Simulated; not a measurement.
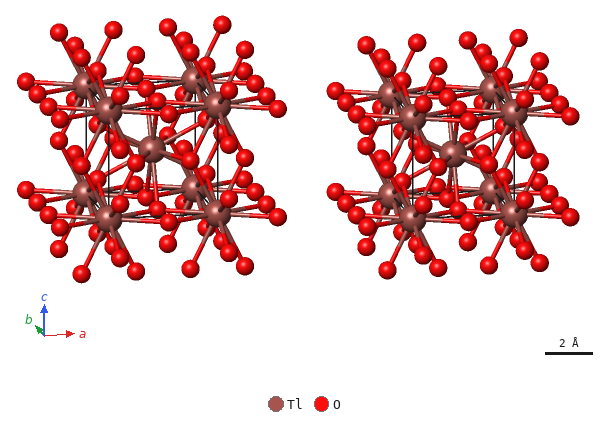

Two geometries of crystalline TlO3 (built on the A15_223 type) (coarse preliminary run), drawn at one scale. One is the start of a relaxation, the other its converged end. A ball-and-stick model of the cell of the calculation, seen slightly off an axis.

Theory: DFT PBE, scalar-relativistic, plane waves, PAW. (plane-wave cutoff 420 eV; k-point mesh 4 × 4 × 4; occupations gaussian; smearing width 0.1 eV; no spin polarisation; cell and atoms relaxed; force threshold 0.04 eV/Å; at most 70 steps)

Which geometry has the lower energy?

Answer. The right one is the relaxed one. Case: A15 type (Pm-3n, No. 223). Over 4 accepted moves (6 points after the start) the energy falls by 168 meV per atom. All forces vanish by symmetry, so only the cell relaxes. The pressure goes from −16.89 to 0.00 GPa. At 2 points the geometry stayed and the basis and grid were re-selected for the new cell (energy shift of 4.6 meV per atom at most each time). No atom moves by more than 0.005 Å relative to the cell. The volume changes by −19.0 %, with a = b = c 4.751 → 4.428 Å (−6.8 %). Near-neighbour distances that change, for instance: O–Tl 2.656 → 2.475 Å. The space group stays Pm-3n (No. 223).

The PBE cell relaxation behind this (8 atoms in its input) took 18 s of wall time on one thread of Arm Neoverse V1, with a peak memory of 0.36 GiB. The command was `dft run input.yaml --threads 1 --pin off --max-ram 2560MiB --backend cpu --events-out ev --progress --plain --runs-dir out`. The host was shared, and the program was a development build.
